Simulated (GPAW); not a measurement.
# BN: electron bands

A single layer of BN with a hexagonal cell, flat, with a = 2.507 Å in the plane. The bands below were calculated in GPAW with the PBE functional (a plane-wave cutoff of 600 eV). Dots are the computed points. Zero is the top of the valence band.

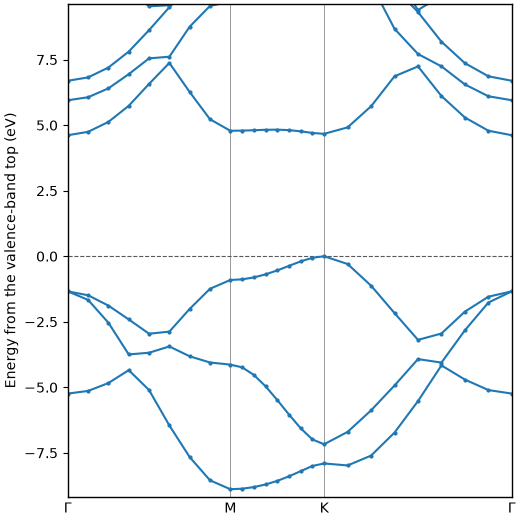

Along this path the valence-band top lies at K and the conduction-band bottom at Γ. The gap between them is 4.62 eV and indirect; the smallest vertical gap is 4.67 eV, at K. The top valence bands (3 of them) reach down to −8.9 eV. PBE as a rule gives too small a gap, so the measured one is probably larger.

Wall times in the study that this comes from, which may hold more runs than are used here (GPAW, PBE, BN, 2 atoms, cutoff 600 eV), all on 16 MPI ranks of Arm Neoverse V2, shared host:

| run | k-mesh | wall time |
| --- | --- | --- |
| SCF | 15×15×1 | 4.3 s |
| bands | – | 3.8 s |

Each time is that of one step. Some steps read the files of earlier runs, which need not all be listed here.
